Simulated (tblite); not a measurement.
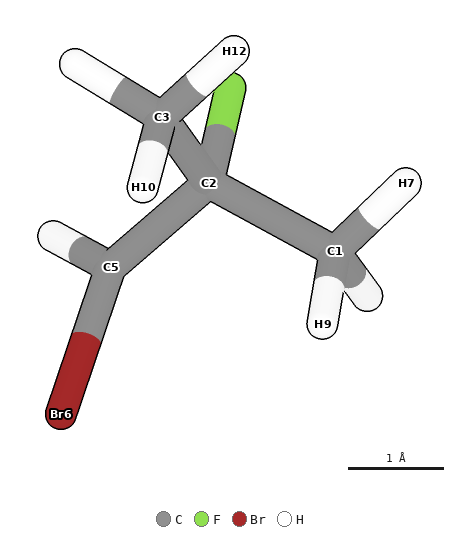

*The structure (stick view, seen at a tilt; atoms are numbered from 1 in the order of the input).*

Bond lengths as drawn: Br–C 1.84 Å, C–C 1.49 to 1.54 Å, C–F 1.39 Å and C–H 1.07 to 1.09 Å.

## Frequency calculation, with input and output: C₄H₇BrF

The run: frequency calculation of C₄H₇BrF, multiplicity 2. Method and program: GFN2-xTB harmonic vibrations, gas phase (tblite 0.8.0).

Input file
```
{"job": {"kind": "ir", "xc": "GFN2-xTB", "basis": "xTB"}, "charge": 0, "multiplicity": 2}
C     -0.832569    -1.109928     0.337061
C      0.014397    -0.051943    -0.374059
C      1.510724    -0.271576    -0.105321
F     -0.183141    -0.201980    -1.745828
C     -0.415463     1.332467    -0.050308
Br    -0.445518     1.929222     1.694734
H     -0.549271    -2.098004    -0.016581
H     -1.886051    -0.947704     0.120483
H     -0.674086    -1.051019     1.409728
H      1.714986    -0.157956     0.955210
H      2.097416     0.453198    -0.665137
H      1.791957    -1.272202    -0.423591
H     -0.522551     2.071255    -0.822040
```

The first line tells a small driver script what to run in tblite; the rest is the geometry in Å.

Run as:
```bash
OMP_NUM_THREADS=1 python <driver script> task.json out
```

Output
```
mode    cm-1     km/mol
  1      48.2      6.22
  2     148.5      8.33
  3     162.2      5.72
  4     197.8     14.59
  5     213.5      3.56
  6     295.1      5.92
  7     328.1      0.48
  8     373.1      5.47
  9     447.1      7.88
 10     463.0     13.86
 11     730.4      3.59
 12     821.2      4.02
 13     911.6     32.16
 14     944.2      0.26
 15     996.3      4.05
 16    1005.5     14.99
 17    1122.1     95.15
 18    1143.9     34.84
 19    1199.7     17.33
 20    1243.8      6.05
 21    1380.2     13.31
 22    1396.3     13.51
 23    1461.0      0.12
 24    1473.3      8.64
 25    1475.2      3.59
 26    1488.2     10.96
 27    3040.5      4.44
 28    3043.3      9.98
 29    3045.1     13.01
 30    3048.2     17.56
 31    3054.4      2.04
 32    3058.8     43.60
 33    3131.9      2.47
ZPE 256.550  H(298)-E 280.474  G(298)-E 167.876 kJ/mol  S 377.65 J/(mol K)
```

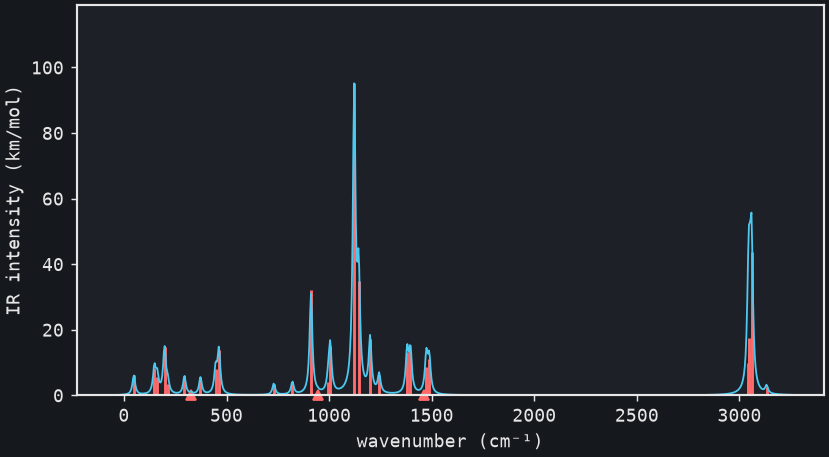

*Harmonic infrared spectrum, unscaled: sticks (degenerate modes added up, dark ones marked on the axis) with a Lorentzian envelope of 16 cm⁻¹ full width, scaled to the tallest stick.*

33 modes from 48 to 3132 cm⁻¹, none imaginary. The strongest line is at 1122 cm⁻¹ (95 km/mol).

Key numbers

| quantity | value |
| --- | --- |
| outcome | converged |
| total energy | −568.3050 eV |
| zero-point energy | 61.3170 kcal/mol |
| hardware | 1 CPU thread, shared host |
| peak memory | 0.45 GiB |

The GFN2-xTB harmonic vibrations run behind this (13 atoms in its input) took 0.31 s on one thread of Arm Neoverse V2. The machine was shared with other jobs.
